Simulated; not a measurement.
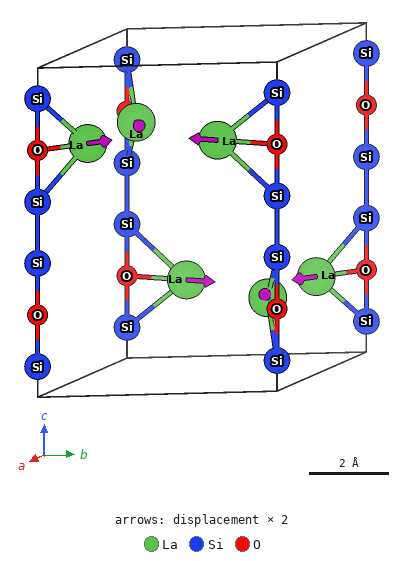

A relaxation of crystalline La3Si2O (a generated structure, set up in P6_3/mmc) (coarse preliminary run). The starting structure is drawn; purple arrows show the displacements (the part carried along by the change of the cell is left out), 2 times their true length.

A ball-and-stick model of the cell of the calculation, seen slightly off an axis.

All numbers below come from DFT PBE, scalar-relativistic, plane waves, PAW. (plane-wave cutoff 420 eV; k-point mesh 3 × 3 × 2; occupations gaussian; smearing width 0.1 eV; no spin polarisation; cell and atoms relaxed; force threshold 0.04 eV/Å; at most 70 steps)

Q: Which element moves most?

A: Lanthanum: up to 0.40 Å, against 0.04 Å for silicon.

Q: Describe the change and its energy.

A: Over 15 accepted moves (17 points after the start) the energy falls by 9271 meV per atom. Largest force component: 46 eV/Å at the start, 0.0079 eV/Å at the end. Pressure: 155.10 GPa at the start and 0.10 GPa at the end. At 2 points the geometry stayed and the basis and grid were re-selected for the new cell (energy shift of 225 meV per atom at most each time). The largest moves relative to the cell, 0.40 Å, are those of La atoms. By element the largest moves are La 0.40 Å, Si 0.04 Å. O stays in place. The volume changes by +106.1 %, with a = b 6.131 → 7.078 Å (+15.4 %), c 8.470 → 13.100 Å (+54.7 %). Among the contacts that change: Si–Si 2.657 → 4.187 Å, La–La 2.806 → 3.935 Å, La–Si 2.095 → 3.089 Å, Si–Si 1.578 → 2.363 Å. Bond angles that change, for instance: Si–La–Si 78.7° → 85.3°, La–Si–La 84.1° → 79.1°, La–Si–Si 129.4° → 132.7°. The space group stays P6_3/mmc (No. 194). The run took 4 min on 1 thread of Arm Neoverse V1 (shared host), peak memory 0.8 GiB.

Limits of the set-up: the k-point mesh may be coarse for a cell with partly filled bands.
